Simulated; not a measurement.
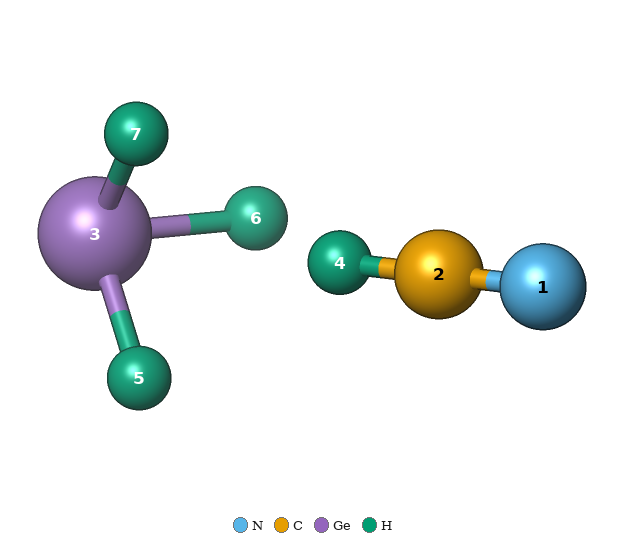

Numbered structure. The species has charge −1 and is a spin singlet. Computed geometry: PBE0-D4/def2-TZVPD optimisation. No frequency run is at hand to confirm it as a minimum.

> What is the geometry at C2?

C2 has 2 neighbours (N1 at 1.15, H4 at 1.09 Å); the arrangement is linear.

> How are the neighbours of atom 3 arranged?

Ge3 has 3 neighbours (H5 at 1.62, H6 at 1.62, H7 at 1.62 Å); the arrangement is trigonal pyramidal.

Cost: the PBE0-D4/def2-TZVPD run behind this (7 atoms in its input) took 20 s (wall time) on 2 threads of Arm Neoverse V2. The host was shared with other jobs. The program was a development build.
